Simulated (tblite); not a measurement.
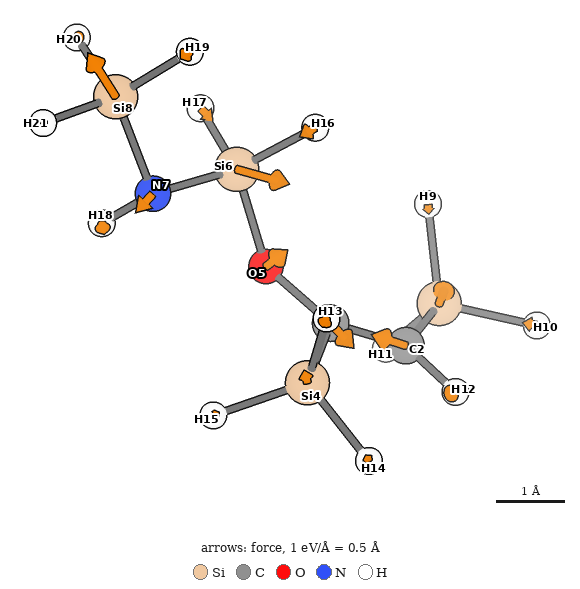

Starting geometry of C₂H₁₃NOSi₄ with the computed forces as orange arrows. A ball-and-stick model, seen from a free direction.

These are results of GFN2-xTB geometry optimisation, gas phase (tblite 0.8.0), not measurements. 

**What follows when this structure is relaxed?**

It isn't relaxed: the largest force vector, on a Si atom, is 2.05 eV/Å. The final displacements have little in common with the starting forces (cosine between the two patterns 0.19). The largest moves after the best rigid fit, 0.59 Å, are those of H atoms. By element the largest moves are H 0.59 Å, O 0.44 Å, Si 0.29 Å, N 0.27 Å, C 0.18 Å. Some distances before and after: Si–Si 2.772 → 3.111 Å, O–Si 1.660 → 1.616 Å, C–Si 1.837 → 1.878 Å, N–Si 1.697 → 1.730 Å. Among the angles between lasting bonds that change: Si–N–Si 109.5° → 128.0°, C–O–Si 122.2° → 134.7°, Si–C–H 111.3° → 121.9°. Among other motions, groups turn about O–Si by about 25°, C–O by about 25°. The energy falls by 0.648 eV in 157 geometry steps. The run took 3 s on 1 thread of Arm Neoverse N1, with other jobs on the host.
